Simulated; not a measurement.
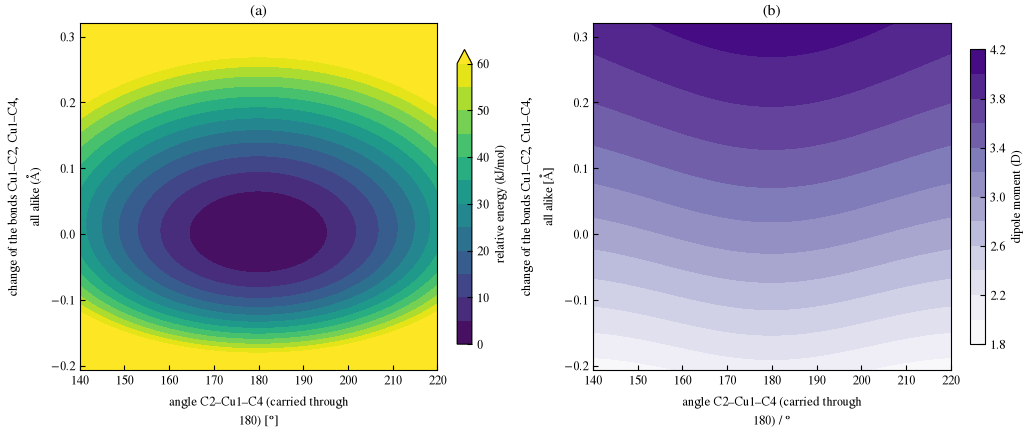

Cu(CO)Me (C₂H₃CuO). First axis: angle C2–Cu1–C4 (carried through 180). Second axis: change of the bonds Cu1–C2, Cu1–C4, all alike. Nothing is relaxed (all other coordinates rigid). The scan uses a 15 × 15 grid. Points are written as (first, second). All energies are given in kJ/mol relative to the relaxed molecule at the same level. Level of theory: RKS PBE0-D4/def2-SVP.

Panel (a) is the energy; panel (b) is the computed dipole moment, in D.

Drawn: filled contours, one colour for all values above the top of the scale. Between grid points the surface is interpolated.

### How does the dipole moment vary over the map, and what is it at the lowest grid point?

Leaving out the highest fifth of the energies, it runs from 2.15 D at (151.4°, −0.169 Å) to 4.03 D at (180.0°, 0.282 Å). At the lowest grid point, (180.0°, 0.019 Å), it is 3.20 D.

Time and hardware: the run behind this (7 atoms in its input) took 25 min (wall time) on one thread of Arm Neoverse N1. The host was shared, so the time is rough. The program was a development build.
